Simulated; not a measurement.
## Run report: Li4Mo, single-point calculation

Li4Mo (Im-3m, 5 atoms in the cell), computed with DFT PBE, scalar-relativistic, plane waves, PAW, spin-polarised.

The structure was made by a generator, so it may or may not be a known phase. Figures and captions count atoms from 1; the log counts them from 0 in places.

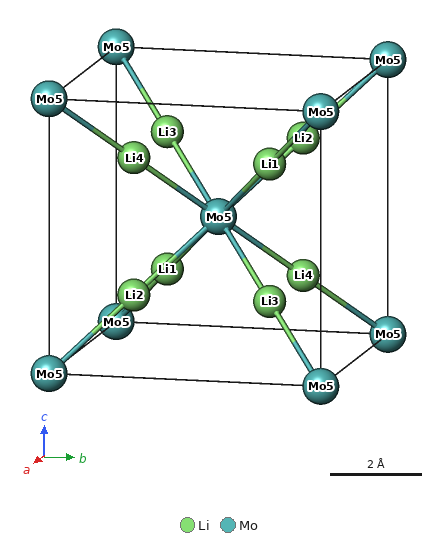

*The structure (ball-and-stick view of the cell 2 times as large as that of the calculation, set on its symmetry axes, seen slightly off an axis; atoms are numbered from 1 in the order of the input).*

**Input**
```yaml
crystal:
  lattice:
    - [-3.0773740578, 3.0773740578, 3.0773740578]
    - [3.0773740578, -3.0773740578, 3.0773740578]
    - [3.0773740578, 3.0773740578, -3.0773740578]
  atoms:
    - { symbol: Li, position: [0.5, 0.5, 0.5] }
    - { symbol: Li, position: [0.5, 0.0, 0.0] }
    - { symbol: Li, position: [0.0, 0.0, 0.5] }
    - { symbol: Li, position: [0.0, 0.5, 0.0] }
    - { symbol: Mo, position: [0.0, 0.0, 0.0], spin: 1.0 }
basis:
  ecutwfc: 420
kpoints:
  mp_grid: { grid: [4, 4, 4] }
hamiltonian:
  xc: pbe
scf:
  occupations: { method: gaussian, width: 0.1 }
  lower_state_search: "off"
output:
  forces: true
  stress: true
  eigenvalues: true
  populations: true
magnetization:
  spin_polarized: true
```

Machine: 1 thread of Arm Neoverse V1, 24 GiB of memory available, shared host.

Launched with:
```bash
dft run input.yaml --threads 1 --pin off --max-ram 2560MiB --backend cpu --events-out ev --progress --plain --runs-dir out
```

**What the program printed**
```
Engine: dft, aarch64-unknown-linux-gnu
Pseudopotentials: kind: paw
Pseudopotential: Li, paw, valence charge 3, recommended cutoff 420 eV (normal), Li.paw
Pseudopotential: Mo, paw, valence charge 14, recommended cutoff 420 eV (normal), Mo.paw
Functional definition: PBE
  parameter kappa = 0.804
  parameter beta = 0.06672455060314922
  exchange = pbe_x(kappa = kappa, mu = beta*pi^2/3)
  correlation = pbe_c(beta = beta)
Crystal: 5 atoms, lattice volume = 116.574 Å³
Basis set: ecut = 420 eV, 2243 PW (Γ), exchange–correlation on 72×72×72 points (8 copies of the dense FFT grid, shifted against one another)
Bands: 19, of which v1, the nominal top of the filled ones, is band 13 counted from 1 (12 counted from 0)
Symmetry: 48 space group operations
Space group: Im-3m (ITA 229), of the structure as read, at distance tolerance 4.9e-5 Å
Magnetic group: BNS 229.140 (UNI 1642), of the structure as read, at distance tolerance 4.9e-5 Å
k-points: 8 of 64
Non-local potential: Li, projectors of the file, l = 0: 3, l = 1: 2, l = 2: 1
Non-local potential: Mo, projectors of the file, l = 0: 3, l = 1: 2, l = 2: 2, l = 3: 1
PAW form: soft (Blöchl's): semilocal exchange-correlation on the pseudo side does not see the compensation charge
PAW one-centre angular grid: Li, 110 points (default); XC on 64 Gauss nodes
PAW one-centre angular grid: Mo, 590 points (default); XC on 64 Gauss nodes
Initial density: superposition of atomic densities (chi_scale 0.1, normalization cell, long waves kept (reshape's long-wave potential 0.00 eV rms))
Starting moments: Σ|m| = 1 μB on 1 of 5 sites
Initial wavefunctions: pseudopotential atomic-orbital guess
Functional: x = pbe(κ = 0.804, μ = 0.2195149727645171), c = pbe(β = 0.06672455060314922)
SCF iter   1: F=—  HF=-5770.055736 eV  |F-HF|=—  |Δ(HF+E_count)|=         —  Δρ=3.25e-2 (↑3.25e-2 ↓3.02e-2)  dr2=8.13e0  dr2_m=1.03e-1  M=1.738 μB ∫|m|=1.766 μB  β_m=1.00  ethr=3.10e-3  ⟨swp⟩=4.3  Hψ=1240  notcnv=0
preconditioner: auto → Kerker (q_TF=auto, 2.125 Å⁻¹)  [metal: Δε(μ)=0.052 eV  Ē_g=2.681 eV  σ=0.100 eV  W_gap=0.27  n_scr=18 (ndim 8)  ℏωp=10.9 eV  f_vac=0.000  D(μ)=7.67/eV (n_scr^D=78)]
spin=Collinear: Kerker preconditioning applied to the charge; magnetization (m = ρ↑ − ρ↓) channel mixes plain (no charge-response kernel on spin).
SCF iter   2: F=—  HF=-5769.233108 eV  |F-HF|=—  |Δ(HF+E_count)|=   8.23e-1  Δρ=2.24e-2 (↑1.43e-2 ↓2.24e-2)  dr2=2.87e-1  dr2_m=3.22e-1  M=2.871 μB ∫|m|=3.000 μB  β_m=1.00  ethr=3.10e-3  ⟨swp⟩=2.0  Hψ=627  notcnv=0  defer=3
SCF iter   3: F=—  HF=-5769.491334 eV  |F-HF|=—  |Δ(HF+E_count)|=   2.58e-1  Δρ=1.11e-2 (↑9.43e-3 ↓1.11e-2)  dr2=7.36e-2  dr2_m=9.19e-2  M=3.455 μB ∫|m|=3.697 μB  β_m=1.00  ethr=1.10e-3  ⟨swp⟩=2.3  Hψ=514  notcnv=0  defer=6
SCF iter   4: F=—  HF=-5769.581686 eV  |F-HF|=—  |Δ(HF+E_count)|=   9.04e-2  Δρ=5.37e-3 (↑5.37e-3 ↓2.38e-3)  dr2=3.99e-2  dr2_m=1.42e-2  M=3.623 μB ∫|m|=3.965 μB  β_m=1.00  ethr=2.83e-4  ⟨swp⟩=2.1  Hψ=509  notcnv=0  defer=7
SCF iter   5: F=—  HF=-5769.612810 eV  |F-HF|=—  |Δ(HF+E_count)|=   3.11e-2  Δρ=2.32e-3 (↑2.32e-3 ↓1.97e-3)  dr2=2.34e-3  dr2_m=4.08e-3  M=3.761 μB ∫|m|=4.128 μB  β_m=0.30  ethr=1.54e-4  ⟨swp⟩=1.5  Hψ=345  notcnv=0  defer=7
Mixer restart at iter 5: flushing history
spin-set hold released at iteration 5 (site moments contracting): the magnetisation degrees of freedom join the quasi-Newton model from the next iteration; the mixer history was flushed
SCF iter   6: F=—  HF=-5769.634741 eV  |F-HF|=—  |Δ(HF+E_count)|=   2.19e-2  Δρ=2.05e-3 (↑1.88e-3 ↓2.05e-3)  dr2=1.20e-3  dr2_m=3.60e-3  M=3.807 μB ∫|m|=4.172 μB  β_m=0.65  ethr=9.02e-6  ⟨swp⟩=1.5  Hψ=325  notcnv=0  defer=8
SCF iter   7: F=—  HF=-5769.662672 eV  |F-HF|=—  |Δ(HF+E_count)|=   2.79e-2  Δρ=1.16e-3 (↑1.16e-3 ↓7.11e-4)  dr2=9.01e-4  dr2_m=7.68e-4  M=3.925 μB ∫|m|=4.292 μB  β_m=0.69  ethr=4.60e-6  ⟨swp⟩=2.0  Hψ=512  notcnv=0  defer=8
SCF iter   8: F=—  HF=-5769.663550 eV  |F-HF|=—  |Δ(HF+E_count)|=   8.78e-4  Δρ=5.93e-4 (↑2.65e-4 ↓5.93e-4)  dr2=5.29e-4  dr2_m=1.71e-4  M=3.967 μB ∫|m|=4.330 μB  β_m=0.84  ethr=3.47e-6  ⟨swp⟩=2.1  Hψ=416  notcnv=0  defer=8
SCF iter   9: F=—  HF=-5769.663851 eV  |F-HF|=—  |Δ(HF+E_count)|=   3.01e-4  Δρ=2.64e-4 (↑8.65e-5 ↓2.64e-4)  dr2=1.59e-4  dr2_m=2.60e-5  M=3.981 μB ∫|m|=4.343 μB  β_m=0.92  ethr=2.04e-6  ⟨swp⟩=2.0  Hψ=371  notcnv=0  defer=8
SCF iter  10: F=—  HF=-5769.663895 eV  |F-HF|=—  |Δ(HF+E_count)|=   4.44e-5  Δρ=3.52e-5 (↑1.30e-5 ↓3.52e-5)  dr2=4.15e-6  dr2_m=3.84e-7  M=3.988 μB ∫|m|=4.350 μB  β_m=0.96  ethr=6.10e-7  ⟨swp⟩=2.0  Hψ=374  notcnv=0  defer=8
SCF iter  11: F=—  HF=-5769.663907 eV  |F-HF|=—  |Δ(HF+E_count)|=   1.19e-5  Δρ=4.57e-6 (↑3.35e-6 ↓4.57e-6)  dr2=1.37e-7  dr2_m=5.02e-9  M=3.990 μB ∫|m|=4.350 μB  β_m=0.98  ethr=1.60e-8  ⟨swp⟩=2.0  Hψ=407  notcnv=0  defer=8
SCF iter  12: F=-5769.663907 eV  HF=-5769.663907 eV  |F-HF|=8.42e-10  |Δ(HF+E_count)|=   1.94e-8  Δρ=1.10e-6 (↑7.53e-7 ↓1.10e-6)  dr2=4.32e-9  dr2_m=2.22e-10  M=3.990 μB ∫|m|=4.350 μB  ethr=3.85e-10  ⟨swp⟩=6.6  Hψ=1217  notcnv=0
SCF 1 converged in 12 iterations: F = -5769.663907 eV  dr2 = 4.32e-9
  greatest PAW one-centre occupation: 1.000 electrons in one spin orbital (limit 2), on the Li atom at site 1 (counted from 0), in its partial waves of l = 0
```

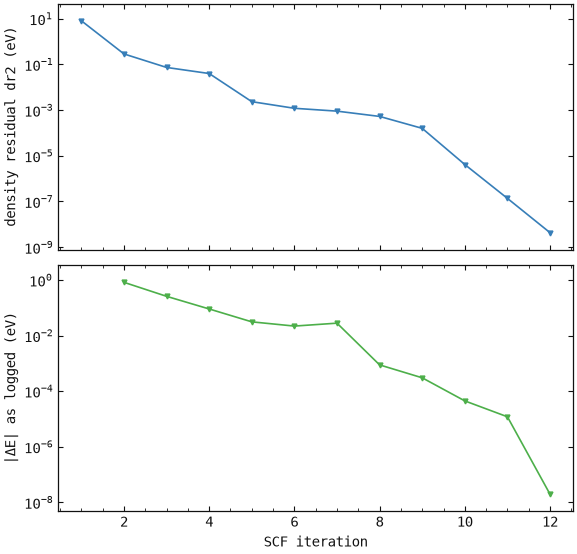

*Convergence of the self-consistent field: density residual dr2 and size of the energy change against the SCF iteration.*

The residual falls at every step.

```
SCF converged after 12 iterations
Magnetization: 3.9897 μB (14.9949 up, 11.0051 down)
Absolute magnetization: 4.3513 μB (∫|ρ↑−ρ↓|, with the PAW one-centre terms)
Spin contamination: 0.1807 ħ² per cell (⟨S²⟩ above its minimum at these occupations)
Per-site moments (μB) at R_I (Å): [(0.0640222671198178, 1.0993471957883258), (0.06402226711981727, 1.0993471957883258), (0.06402226711981808, 1.0993471957883258), (0.06402226711981791, 1.0993471957883258), (2.74303728274171, 1.0993471957883258)]
Free energy (F): -5769.663907 eV
Harris-Foulkes:  -5769.663907 eV  (|F-HF|=8.42e-10)
Internal energy: -5769.644004 eV  (E = F + TS)
E sigma→0 (E₀):  -5769.653956 eV
Entropy (-TS):   -0.019903 eV (-3.981 meV/atom)
Fermi energy:    2.798628 eV
--- Per-component energies (eV) ---
  E_band       = -642.761280
  E_kinetic    = 526.753637
  E_local      = -2435.130342  (includes V_loc(G=0)·N_el)
  E_nonlocal   = 16.650534
  E_hartree    = 862.230206
  E_xc         = -221.394308
  E_vxc        = -277.596155  (∫ρ·V_xc dr)
  E_paw        = -3287.773095  (= ΣΔE_a)
  E_vpaw       = -197.902694  (= ΣTr[D̂ρ^β])
  E_aug_tail   = 0.000118  (compensation charges beyond the density's cutoff)
  E_ewald      = -1230.980754
  E_smearing   = -0.019903  (= −TS)
  E_closure    = 0.000000  (closes the sum)
  Σ components = -5769.663907   (vs F -5769.663907, Δ=0.00e0)
--- Forces (eV/Å), atoms counted from 1 ---
  atom   1  Li     0.00000000    -0.00000000     0.00000000
  atom   2  Li     0.00000000    -0.00000000    -0.00000000
  atom   3  Li     0.00000000     0.00000000     0.00000000
  atom   4  Li     0.00000000    -0.00000000     0.00000000
  atom   5  Mo    -0.00000000     0.00000000    -0.00000000
  max |Σ_I F_I| component: 4.54e-30 eV/Å
--- Stress (GPa, compression-positive) ---
        1.748537       0.000000      -0.000000
       -0.000000       1.748537      -0.000000
       -0.000000       0.000000       1.748537
  P = ⅓ Tr σ = 1.7485 GPa (17.485 kbar)
--- Band table (eV; the first three rows and the last of 16) ---
  k-point 0 ↑: bands = ["-58.6163", "-43.6968", "-43.6855", "-43.6855", "-43.6855", "-32.8609", "-32.8609", "-32.8609", "-1.0836", "1.1938", "1.1938", "1.1938", "1.5275", "1.5275", "4.1486", "4.1486", "4.1486", "5.6631", "5.6631"]
  k-point 1 ↑: bands = ["-58.6162", "-43.6953", "-43.6873", "-43.6857", "-43.6856", "-32.8609", "-32.8603", "-32.8597", "-0.7193", "1.0376", "1.0920", "1.1330", "1.4190", "1.4838", "2.7405", "3.9950", "4.1004", "5.5229", "5.9538"]
  k-point 2 ↑: bands = ["-58.6162", "-43.6919", "-43.6911", "-43.6858", "-43.6856", "-32.8609", "-32.8596", "-32.8584", "-0.0767", "0.9104", "0.9995", "1.0734", "1.3485", "1.3946", "1.4525", "3.7753", "4.0552", "5.5302", "6.6570"]
  k-point 7 ↓: bands = ["-56.6651", "-43.6689", "-43.6689", "-43.6689", "-43.6573", "-30.6816", "-30.6816", "-30.6816", "1.5612", "1.5700", "1.5700", "3.1140", "3.1140", "3.1140", "3.7959", "3.7959", "3.7959", "5.7653", "5.7653"]
--- Löwdin populations: 5 sites ---
  site symbol       q [e]    m [muB]
     0     Li      2.6853    -0.0154
     1     Li      2.6853    -0.0154
     2     Li      2.6853    -0.0154
     3     Li      2.6853    -0.0154
     4     Mo     14.8716     4.0892
  spilling = 0.014887 (of n_electrons = 26.000000)
```

**File populations.tsv**
```
# site	symbol	l	j	q_up	q_dn
# orbitals = lowdin
# n_electrons = 26.000000
# spilling = 0.014887
0	Li	0_1S	-	0.987951	0.984739
0	Li	0_2S	-	0.347033	0.365623
1	Li	0_1S	-	0.987951	0.984739
1	Li	0_2S	-	0.347033	0.365623
2	Li	0_1S	-	0.987951	0.984739
2	Li	0_2S	-	0.347033	0.365623
3	Li	0_1S	-	0.987951	0.984739
3	Li	0_2S	-	0.347033	0.365623
4	Mo	0_4S	-	0.981977	0.982213
4	Mo	0_5S	-	0.710394	0.571555
4	Mo	1_4P	-	2.994144	2.993589
4	Mo	2_4D	-	4.793887	0.843799
```

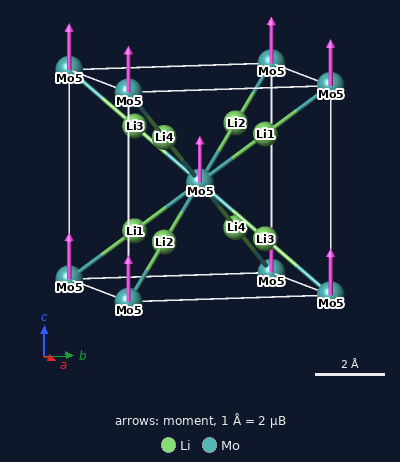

*Magnetic moments of the sites as pink arrows (ball-and-stick view of the cell 2 times as large as that of the calculation, set on its symmetry axes, seen slightly off an axis; atoms are numbered from 1 in the order of the input); small moments hardly show. The run is collinear, so the axis drawn is arbitrary.*

Site moments: Mo5 (2.74 μB); all 4 Li atoms (0.06 μB). They are counted near the atoms and needn't add up to the moment of the cell.

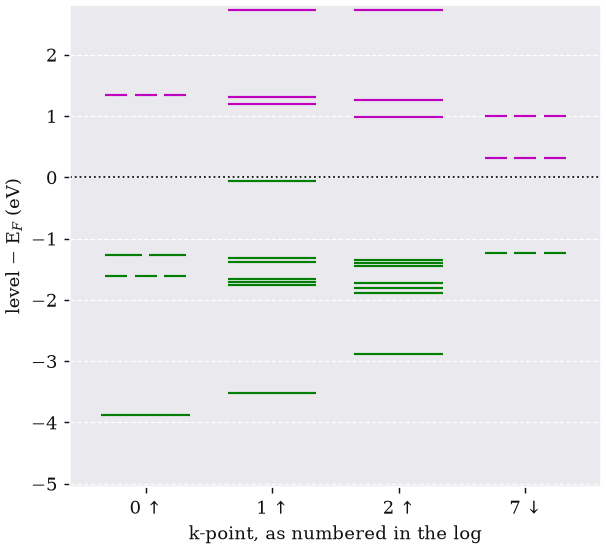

*Kohn–Sham levels near the Fermi level (dotted) at the few k-points that the log prints; levels within 0.02 eV of each other stand side by side.*

The system is metallic on the full mesh.

**Key numbers**

- outcome: converged
- space group (tolerance 0.01 Å): Im-3m (229)
- electrons treated: 26
- free energy: −5769.6639 eV
- Fermi energy: 2.799 eV
- gap on the k-point mesh: none (metallic)
- net moment of the cell: 3.99 μB
- integrated absolute moment: 4.35 μB
- pressure: 1.75 GPa
- largest force (length of the vector): under 0.001 eV/Å
- wall time: 3.7 s
- peak memory: 0.35 GiB
